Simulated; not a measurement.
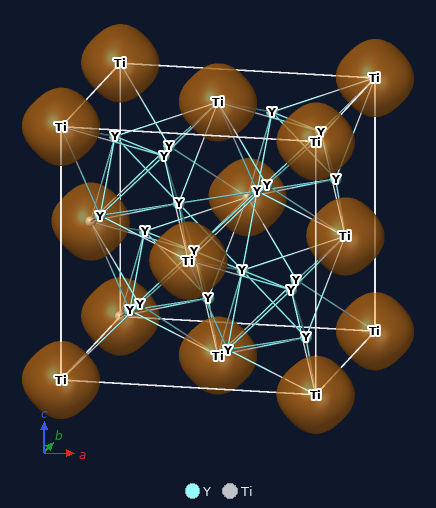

Y₅Ti. Isosurface of the spin density (up minus down) at +0.05 e/Å³ (orange), seen slightly off an axis. Sticks mark near contacts.

Space group F-43m; a structure generated by program, which may or may not match a known phase; spin-polarised.

The calculation used DFT PBE, scalar-relativistic, plane waves, PAW.

The density is the valence pseudo-density of a PAW calculation; it isn't the true density close to the nuclei.

Q: Which atoms carry the moments, and with what signs?

A: The largest spin moments sit on Ti: +2.1 μB (×4) in one cell of 24 atoms, with smaller moments on other sites: Y (up to −0.12 μB): parallel main moments, as they must be, since the calculation's own cell holds one magnetic site. The cell of the calculation (6 atoms) carries 2.3 μB of net spin moment.

The PBE cell relaxation behind this (6 atoms in its input) needed 3.4 min of wall time on one thread of AMD EPYC 7B13 (Zen 3), with a peak memory of 0.71 GiB. The host was shared, so the time is rough. The program was a development build.
